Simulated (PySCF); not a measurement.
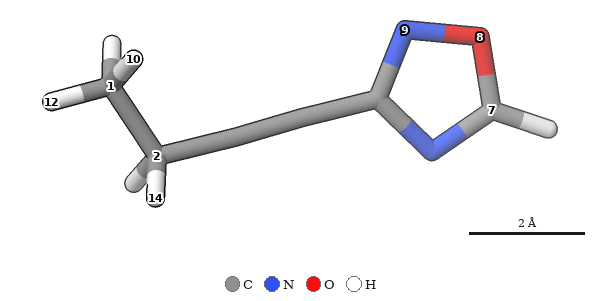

Fig. 1: The structure as given in the input (stick view, seen at a tilt; atoms are numbered from 1 in the order of the input).

## Excited-state calculation of C6H6N2O

C6H6N2O, SMILES CCC#Cc1ncon1, computed with TDDFT PBE0/def2-SVPD, vertical, gas phase, core orbitals frozen in the response (PySCF 2.14.0).

The geometry comes from this level: GFN2-xTB.

Input file:
```
{"job": {"kind": "uv", "xc": "PBE0", "basis": "def2-SVPD", "nstates": 6, "ntriplets": 2}, "charge": 0, "multiplicity": 1}
C     -2.964243     0.277969     0.353623
C     -2.087529    -0.733863    -0.385429
C     -0.686253    -0.418839    -0.241834
C      0.468370    -0.114193    -0.093220
C      1.830519     0.193934     0.046902
N      2.835770    -0.554821    -0.519663
C      3.895687     0.073267    -0.142014
O      3.638804     1.143487     0.607335
N      2.287965     1.215849     0.726868
H     -2.724885     0.283045     1.414196
H     -2.801718     1.278551    -0.039403
H     -4.014293     0.021910     0.233864
H     -2.335118    -0.740775    -1.451093
H     -2.259989    -1.739892     0.008268
H      4.912502    -0.177639    -0.367657
```

The first line tells a small driver script what to run in PySCF; the rest is the geometry in Å.

Hardware: 1 CPU thread, shared host.

Command:
```bash
OMP_NUM_THREADS=1 python <driver script> task.json out
```

Output:
```
coarse grid: 13448 points
cycle   1  E = -415.9769871999  dE =  1.677e+00  |g| = 5.304e-01  |ddm| = 1.571e+01
cycle   2  E = -415.9512697353  dE =  2.572e-02  |g| = 6.457e-01  |ddm| = 5.354e+00
cycle   3  E = -416.0395346926  dE = -8.826e-02  |g| = 1.039e-01  |ddm| = 3.497e+00
cycle   4  E = -416.0412578398  dE = -1.723e-03  |g| = 5.199e-02  |ddm| = 4.749e-01
cycle   5  E = -416.0417984169  dE = -5.406e-04  |g| = 2.006e-02  |ddm| = 1.308e-01
cycle   6  E = -416.0418886887  dE = -9.027e-05  |g| = 5.786e-03  |ddm| = 4.352e-02
cycle   7  E = -416.0418969224  dE = -8.234e-06  |g| = 1.954e-03  |ddm| = 2.043e-02
final grid: 132672 points
cycle   8  E = -416.1032231680  dE = -3.148e-05  |g| = 8.071e-03  |ddm| = 1.594e-01
cycle   9  E = -416.1032064992  dE =  1.667e-05  |g| = 1.226e-02  |ddm| = 3.451e-02
cycle  10  E = -416.1032368255  dE = -3.033e-05  |g| = 2.001e-03  |ddm| = 1.943e-02
cycle  11  E = -416.1032377068  dE = -8.813e-07  |g| = 3.836e-04  |ddm| = 4.835e-03
cycle  12  E = -416.1032377341  dE = -2.739e-08  |g| = 1.965e-04  |ddm| = 1.787e-03
cycle  13  E = -416.1032377424  dE = -8.259e-09  |g| = 5.737e-05  |ddm| = 6.484e-04
cycle  14  E = -416.1032377432  dE = -7.710e-10  |g| = 2.293e-05  |ddm| = 2.224e-04
```

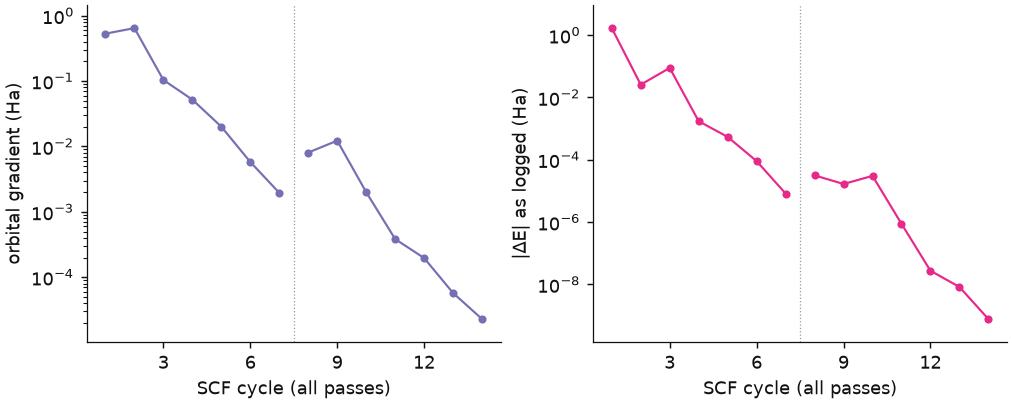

Fig. 2: Convergence of the self-consistent field: orbital gradient and size of the energy change against the SCF cycle. The dotted line marks the change from a coarse to the final integration grid. The first 7 cycles use a coarse grid, the final grid takes over at cycle 8, and the field converges after 14 cycles in all.

```
converged SCF energy = -416.1032377432

Static polarisability (au): isotropic 88.278, principal 55.028 72.737 137.069

Singlet excitations
state   eV       nm        f      main configurations
  1   5.3210    233.0   0.00004   H-1->L 0.90
  2   5.6204    220.6   0.17134   H->L 0.87
  3   5.8016    213.7   0.00344   H-2->L 0.96
  4   6.3323    195.8   0.07159   H->L+1 0.87
  5   6.3574    195.0   0.00053   H->L+2 0.65, H->L+3 0.20
  6   6.7693    183.2   0.00166   H-1->L+1 0.86

Triplet excitations (Tamm-Dancoff, eV): 3.8097 4.9927
```

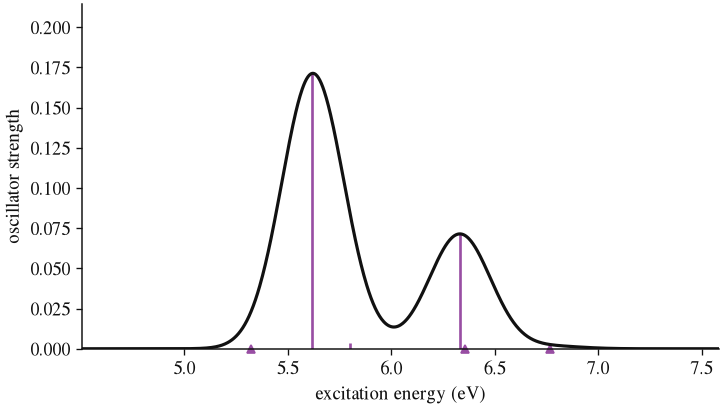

Fig. 3: Computed excitations as sticks (degenerate states added up, dark ones marked on the axis), with a Gaussian envelope of 0.35 eV full width at half maximum, scaled to the tallest. Of the 6 states the lowest lies at 5.32 eV (f = 0.000); the strongest line is at 5.62 eV, or 221 nm (f = 0.171).

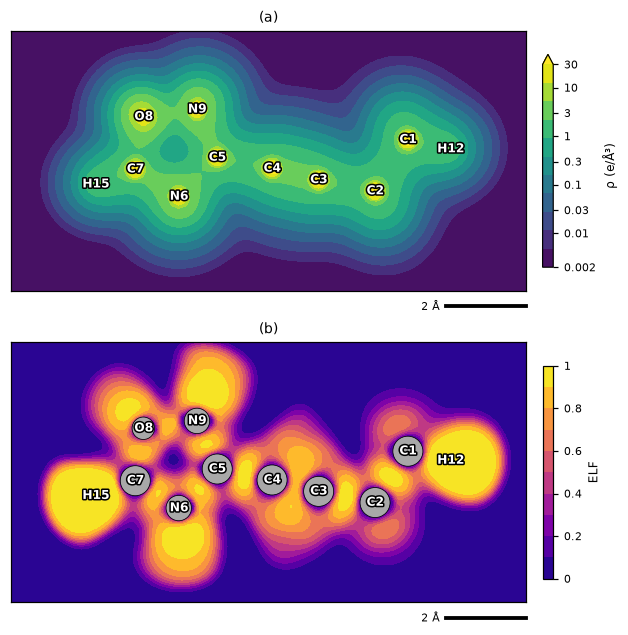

Fig. 4: (a) electron density; (b) electron localisation function on the plane of atoms C2, C1 and H12. Grey discs, where drawn, cover atomic cores. Atoms in the plane: C, N, O and H. C–O (1.33 Å): ρ is about 2.5 e/Å³ halfway; the ELF peaks at about 0.90 between the atoms, which marks a polar covalent bond. N–O (1.36 Å): ρ at the midpoint is about 2.5 e/Å³; the ELF peaks at about 0.85 between the atoms, which marks a shared electron pair.

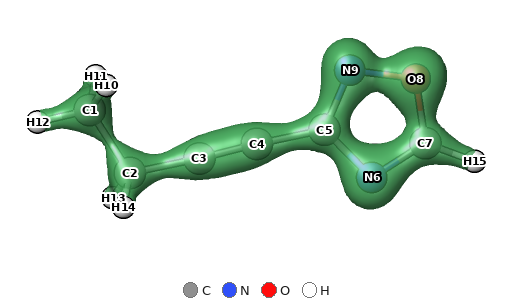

Fig. 5: Isosurface of the total electron density at 1.5 e/Å³ (green), seen face on. At this value the surface is in one piece. On the grid the lowest density along these lines, outside the cores, is 2.7 e/Å³ (C–C, 1.20 Å), 2.6 e/Å³ (C–N, 1.29 Å), 2.1 e/Å³ (C–O, 1.33 Å) and 2.3 e/Å³ (N–O, 1.36 Å).

Summary:

```tsv
quantity	value
outcome	converged
total energy	−416.103238 hartree
HOMO	−7.58 eV
LUMO	−1.25 eV
dipole moment	1.50 D
mean polarisability	88.28 a.u.
lowest singlet excitation	5.32 eV
wall time	57 s
peak memory	0.92 GiB
```

Hardware used: one thread of Arm Neoverse V1. The machine was shared with other jobs.
